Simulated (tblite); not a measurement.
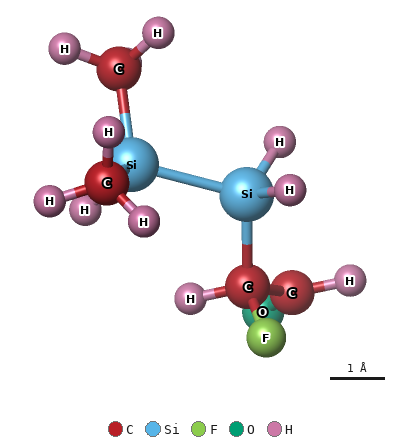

Fig. 1: The starting structure (ball-and-stick view, seen at a tilt). Bond lengths as drawn: C–C 1.50 Å, C–F 1.36 Å, C–H 1.10 to 1.13 Å, C–O 1.23 Å, C–Si 1.84 to 1.87 Å, H–Si 1.46 to 1.50 Å and Si–Si 2.24 Å.

## Geometry relaxation of C4H11FOSi2 (part 1 of 2)

C4H11FOSi2, computed with GFN2-xTB geometry optimisation, gas phase (tblite 0.8.0).

### What the program printed
```
step      E/eV     max force
  0    -717.00413    2.718
  1    -717.21635    3.441
  2    -717.31705    1.050
  3    -717.35785    0.704
  4    -717.44421    0.467
  5    -717.47149    0.468
  6    -717.50292    0.395
  7    -717.52586    0.476
  8    -717.55566    0.559
  9    -717.58348    0.511
 10    -717.60750    0.371
 11    -717.62587    0.387
 12    -717.64086    0.367
 13    -717.65414    0.299
 14    -717.66600    0.249
 15    -717.67655    0.357
 16    -717.68799    0.433
 17    -717.70095    0.361
 18    -717.71365    0.265
 19    -717.72506    0.256
 20    -717.73651    0.277
 21    -717.74742    0.265
 22    -717.75579    0.323
 23    -717.76037    0.355
 24    -717.76546    0.280
 25    -717.76966    0.171
 26    -717.77829    0.155
 27    -717.78278    0.131
 28    -717.78725    0.106
 29    -717.78960    0.122
 30    -717.79200    0.145
 31    -717.79405    0.173
 32    -717.79564    0.098
 33    -717.79676    0.087
 34    -717.79765    0.099
 35    -717.79874    0.102
 36    -717.79967    0.066
 37    -717.80022    0.039
 38    -717.80058    0.039
 39    -717.80097    0.048
 40    -717.80151    0.056
 41    -717.80209    0.054
 42    -717.80259    0.055
 43    -717.80301    0.046
 44    -717.80346    0.050
 45    -717.80398    0.050
 46    -717.80457    0.059
 47    -717.80517    0.083
 48    -717.80581    0.081
 49    -717.80652    0.078
 50    -717.80722    0.076
 51    -717.80771    0.049
 52    -717.80795    0.038
 53    -717.80811    0.039
 54    -717.80832    0.039
 55    -717.80866    0.052
 56    -717.80920    0.092
 57    -717.80988    0.072
 58    -717.81055    0.091
 59    -717.81112    0.061
 60    -717.81174    0.106
 61    -717.81227    0.119
 62    -717.81295    0.107
 63    -717.81358    0.071
 64    -717.81442    0.081
 65    -717.81540    0.123
 66    -717.81675    0.167
 67    -717.81770    0.124
 68    -717.81843    0.069
 69    -717.81898    0.067
 70    -717.81973    0.069
 71    -717.82048    0.066
 72    -717.82082    0.055
 73    -717.82132    0.055
 74    -717.82183    0.060
 75    -717.82242    0.070
 76    -717.82279    0.053
 77    -717.82305    0.034
 78    -717.82318    0.027
 79    -717.82335    0.025
 80    -717.82353    0.033
 81    -717.82375    0.038
 82    -717.82395    0.032
 83    -717.82413    0.029
 84    -717.82427    0.025
 85    -717.82443    0.039
 86    -717.82463    0.046
 87    -717.82486    0.040
 88    -717.82505    0.029
 89    -717.82521    0.032
 90    -717.82533    0.036
 91    -717.82544    0.036
 92    -717.82555    0.032
 93    -717.82566    0.031
 94    -717.82580    0.034
 95    -717.82596    0.032
 96    -717.82612    0.036
 97    -717.82625    0.024
 98    -717.82633    0.023
 99    -717.82639    0.024
100    -717.82647    0.029
101    -717.82656    0.029
102    -717.82666    0.021
103    -717.82677    0.029
104    -717.82692    0.031
105    -717.82712    0.053
106    -717.82738    0.059
107    -717.82758    0.039
108    -717.82768    0.022
109    -717.82773    0.017
110    -717.82777    0.017
111    -717.82785    0.021
112    -717.82796    0.023
113    -717.82812    0.026
114    -717.82827    0.025
115    -717.82837    0.018
116    -717.82843    0.016
117    -717.82849    0.015
118    -717.82859    0.019
119    -717.82875    0.023
120    -717.82897    0.032
121    -717.82916    0.028
122    -717.82928    0.022
123    -717.82934    0.021
124    -717.82939    0.024
125    -717.82947    0.020
126    -717.82977    0.030
127    -717.83002    0.040
128    -717.83036    0.050
129    -717.83078    0.054
130    -717.83157    0.065
131    -717.83267    0.079
132    -717.83398    0.090
133    -717.83520    0.060
134    -717.83471    0.341
135    -717.83660    0.075
136    -717.83740    0.064
137    -717.83935    0.204
138    -717.84070    0.095
139    -717.84292    0.171
140    -717.84442    0.086
141    -717.84251    0.404
142    -717.84545    0.044
143    -717.84594    0.066
144    -717.84669    0.192
145    -717.84721    0.083
146    -717.84787    0.046
147    -717.84831    0.058
148    -717.84886    0.057
149    -717.84934    0.049
150    -717.84995    0.055
151    -717.85055    0.079
152    -717.85132    0.085
153    -717.85242    0.103
154    -717.85414    0.099
155    -717.85751    0.252
156    -717.85994    0.103
157    -717.86317    0.226
158    -717.86618    0.123
159    -717.86812    0.120
160    -717.87040    0.104
161    -717.87192    0.090
162    -717.87337    0.106
163    -717.87432    0.116
164    -717.87526    0.077
165    -717.87611    0.068
166    -717.87684    0.095
167    -717.87740    0.065
168    -717.87801    0.073
169    -717.87871    0.067
170    -717.87947    0.054
171    -717.87995    0.052
172    -717.88032    0.052
173    -717.88059    0.042
174    -717.88090    0.047
175    -717.88140    0.049
176    -717.88198    0.054
177    -717.88252    0.051
178    -717.88297    0.044
179    -717.88351    0.058
180    -717.88409    0.072
181    -717.88478    0.068
182    -717.88529    0.064
183    -717.88571    0.047
184    -717.88606    0.046
185    -717.88643    0.063
186    -717.88683    0.048
187    -717.88710    0.029
188    -717.88722    0.023
189    -717.88730    0.015
190    -717.88734    0.015
191    -717.88737    0.011
192    -717.88740    0.011
193    -717.88742    0.013
194    -717.88743    0.012
195    -717.88744    0.016
196    -717.88745    0.011
197    -717.88745    0.010
198    -717.88746    0.009
```

### Trajectory as extended XYZ (Å, eV, eV/Å), 12 of the 199 frames kept, from step=0 to step=198
```
19
Properties=species:S:1:pos:R:3:forces:R:3 step=0 energy=-717.00413
C    -1.9880   -1.6415   -0.1697   -1.3990  -0.4980   0.4910
Si   -1.0974   -0.0660   -0.6288    0.1780  -0.3340  -0.5450
C    -2.1617    1.4382   -0.4561   -0.9920   1.2060   0.1900
Si    0.7335    0.2274    0.6350   -1.1970   0.4690   2.2530
C     2.1739   -0.4450   -0.2973    1.0700   0.2500  -1.9070
F     2.5677   -1.6740    0.1283    0.0700  -0.5550   0.4390
C     3.3280    0.5071   -0.3443    1.1080   0.5960  -2.4090
O     3.7347    0.9153   -1.4362   -0.7440  -0.3380   2.0130
H    -2.8675   -1.4318    0.5063    0.8750  -0.2630  -0.6720
H    -2.4080   -2.0683   -1.1054    0.3360  -0.1590   0.8660
H    -1.3373   -2.3427    0.3756   -0.4240   0.1130  -0.5560
H    -0.6760   -0.2005   -2.0199   -0.0220   0.0020  -0.4580
H    -1.6362    2.3028   -0.8929   -0.3510  -0.2510   0.2950
H    -2.3927    1.6706    0.6070    0.1760  -0.1060  -0.7600
H    -3.1250    1.3416   -0.9853    0.4310   0.0880   0.2660
H     0.5687   -0.4723    1.9561    0.3910   0.2300  -0.4530
H     0.8964    1.6382    0.9743    0.3330   0.1150   0.0380
H     1.8457   -0.5467   -1.3789    0.4440  -0.2440   0.7770
H     3.8313    0.8569    0.5701   -0.2820  -0.3210   0.1320
19
Properties=species:S:1:pos:R:3:forces:R:3 step=18 energy=-717.71365
C    -2.0724   -1.6569   -0.1802    0.1510   0.0730  -0.0880
Si   -1.1513   -0.0531   -0.6997   -0.0620  -0.1120   0.1280
C    -2.2587    1.4815   -0.4945    0.1180  -0.1050  -0.0310
Si    0.7325    0.3121    0.6222    0.0690  -0.0680   0.1410
C     2.2494   -0.4582   -0.3457   -0.0770  -0.0620   0.0250
F     2.6030   -1.5861    0.3759    0.0590  -0.0210   0.0000
C     3.3451    0.5113   -0.3775    0.1690  -0.0550  -0.0490
O     3.5927    1.2711   -1.2796   -0.1550   0.0590   0.1510
H    -2.8785   -1.4444    0.5207    0.1050  -0.0810  -0.0740
H    -2.4970   -2.1608   -1.0483   -0.0540   0.0950   0.1180
H    -1.3878   -2.3659    0.2860   -0.1150   0.1000   0.0110
H    -0.7790   -0.1906   -2.1208   -0.0060   0.0010  -0.0670
H    -1.7371    2.3489   -0.8899   -0.1240   0.0510   0.0090
H    -2.4600    1.6690    0.5576   -0.0860   0.0210  -0.0640
H    -3.2047    1.3816   -1.0192    0.0330   0.0490   0.0600
H     0.8942   -0.4282    1.8810   -0.1460  -0.0390   0.0500
H     1.1202    1.6687    1.0211   -0.0320   0.1260  -0.1330
H     1.9637   -0.7905   -1.3369   -0.0460  -0.1160  -0.2340
H     3.9158    0.4998    0.5658    0.1990   0.0860   0.0470
19
Properties=species:S:1:pos:R:3:forces:R:3 step=36 energy=-717.79967
C    -2.0662   -1.6179   -0.1779    0.0140   0.0230  -0.0130
Si   -1.1374   -0.0313   -0.7112   -0.0290  -0.0400   0.0150
C    -2.2866    1.4748   -0.5055    0.0000  -0.0190  -0.0100
Si    0.7608    0.2759    0.6041    0.0060   0.0370  -0.0320
C     2.3087   -0.5257   -0.3071   -0.0190   0.0000   0.0170
F     2.7097   -1.6412    0.4017   -0.0200  -0.0350   0.0100
C     3.3639    0.4943   -0.3343    0.0060   0.0180  -0.0630
O     3.3679    1.4456   -1.0747    0.0250   0.0100   0.0260
H    -2.8301   -1.4045    0.5663    0.0460  -0.0010  -0.0270
H    -2.5591   -2.0890   -1.0248   -0.0140   0.0230   0.0450
H    -1.3896   -2.3527    0.2517   -0.0210   0.0210  -0.0300
H    -0.8089   -0.1665   -2.1484    0.0000   0.0060   0.0200
H    -1.8238    2.3810   -0.8858    0.0020  -0.0270  -0.0040
H    -2.5337    1.6523    0.5385    0.0110  -0.0350  -0.0140
H    -3.2204    1.3340   -1.0426   -0.0010   0.0140   0.0040
H     0.8239   -0.3870    1.9121   -0.0070  -0.0180   0.0210
H     1.1385    1.6731    0.8403   -0.0120   0.0170   0.0200
H     2.0370   -0.8614   -1.3102   -0.0020   0.0050   0.0260
H     4.1355    0.3554    0.4457    0.0140   0.0000  -0.0100
19
Properties=species:S:1:pos:R:3:forces:R:3 step=54 energy=-717.80832
C    -2.0605   -1.6074   -0.1806    0.0000   0.0070   0.0060
Si   -1.1200   -0.0382   -0.7323   -0.0350  -0.0100  -0.0080
C    -2.2905    1.4476   -0.5218   -0.0110   0.0050  -0.0030
Si    0.7512    0.3073    0.6084    0.0110  -0.0030  -0.0100
C     2.3033   -0.5051   -0.2807   -0.0100  -0.0040  -0.0070
F     2.6846   -1.6303    0.4256    0.0090   0.0030  -0.0060
C     3.3882    0.4849   -0.3369   -0.0100  -0.0210  -0.0140
O     3.3642    1.4747   -1.0238    0.0090   0.0160  -0.0050
H    -2.7454   -1.3772    0.6310    0.0070  -0.0120   0.0150
H    -2.6505   -2.0298   -0.9893    0.0040   0.0150   0.0040
H    -1.3890   -2.3845    0.1735    0.0090   0.0070  -0.0370
H    -0.7805   -0.1747   -2.1663   -0.0060  -0.0090   0.0230
H    -1.8393    2.3675   -0.8804    0.0060  -0.0060  -0.0080
H    -2.5419    1.5955    0.5253   -0.0070   0.0050  -0.0030
H    -3.2212    1.3065   -1.0632   -0.0040   0.0010  -0.0100
H     0.7780   -0.3681    1.9112    0.0100  -0.0080   0.0320
H     1.1153    1.7039    0.8621    0.0150   0.0080  -0.0010
H     2.0218   -0.8402   -1.2816   -0.0020   0.0010   0.0040
H     4.2224    0.2767    0.3579    0.0050   0.0040   0.0270
19
Properties=species:S:1:pos:R:3:forces:R:3 step=72 energy=-717.82082
C    -2.0463   -1.6148   -0.1677   -0.0020   0.0060   0.0010
Si   -1.1269   -0.0290   -0.6975    0.0230   0.0080  -0.0040
C    -2.3238    1.4479   -0.5634    0.0110  -0.0180  -0.0020
Si    0.7531    0.3389    0.6383    0.0220  -0.0180  -0.0040
C     2.2905   -0.4911   -0.2689   -0.0080   0.0090  -0.0020
F     2.6544   -1.6420    0.4054   -0.0220   0.0210   0.0150
C     3.4047    0.4685   -0.3202    0.0030  -0.0120  -0.0540
O     3.4029    1.4725   -0.9868   -0.0220   0.0050   0.0120
H    -2.5220   -1.4952    0.8018    0.0200   0.0000   0.0120
H    -2.8262   -1.8676   -0.8810   -0.0020  -0.0150   0.0110
H    -1.3751   -2.4673   -0.1007   -0.0180   0.0370  -0.0080
H    -0.7543   -0.2097   -2.1192   -0.0090   0.0290   0.0010
H    -1.8636    2.3664   -0.9157    0.0110  -0.0190   0.0110
H    -2.6334    1.6110    0.4659    0.0090  -0.0020  -0.0100
H    -3.2234    1.2899   -1.1518    0.0110  -0.0150   0.0040
H     0.7965   -0.3226    1.9500    0.0000   0.0030  -0.0030
H     1.1443    1.7334    0.8738   -0.0160  -0.0190  -0.0180
H     1.9899   -0.7992   -1.2733    0.0150   0.0140  -0.0040
H     4.2489    0.2191    0.3490   -0.0260  -0.0150   0.0420
19
Properties=species:S:1:pos:R:3:forces:R:3 step=90 energy=-717.82533
C    -2.0312   -1.6121   -0.1598   -0.0050  -0.0200   0.0140
Si   -1.1194   -0.0307   -0.7079    0.0060   0.0020   0.0050
C    -2.3190    1.4402   -0.5729    0.0020  -0.0010   0.0020
Si    0.7517    0.3385    0.6325   -0.0040   0.0010   0.0040
C     2.2783   -0.4935   -0.2840   -0.0160  -0.0080   0.0070
F     2.6243   -1.6509    0.3877   -0.0070  -0.0040   0.0070
C     3.3929    0.4630   -0.3038   -0.0010  -0.0160   0.0020
O     3.4190    1.4635   -0.9751    0.0050   0.0040  -0.0010
H    -2.3978   -1.5203    0.8596   -0.0060   0.0010  -0.0150
H    -2.8860   -1.8185   -0.7983    0.0020  -0.0010   0.0160
H    -1.3820   -2.4825   -0.1924    0.0020   0.0130  -0.0110
H    -0.7514   -0.1868   -2.1324   -0.0060  -0.0120  -0.0090
H    -1.8554    2.3601   -0.9155   -0.0030   0.0000   0.0010
H    -2.6391    1.5981    0.4534   -0.0030  -0.0020  -0.0010
H    -3.2101    1.2793   -1.1727   -0.0030   0.0110   0.0080
H     0.8147   -0.3071    1.9517   -0.0070   0.0070  -0.0140
H     1.1227    1.7407    0.8458    0.0090  -0.0020  -0.0020
H     1.9790   -0.7904   -1.2913    0.0290   0.0140  -0.0160
H     4.1989    0.2185    0.4134    0.0070   0.0120   0.0040
```

The GFN2-xTB geometry optimisation behind this (19 atoms in its input) took 3 s on one thread of Arm Neoverse N1, with a peak memory of 0.18 GiB. The host was shared with other jobs.
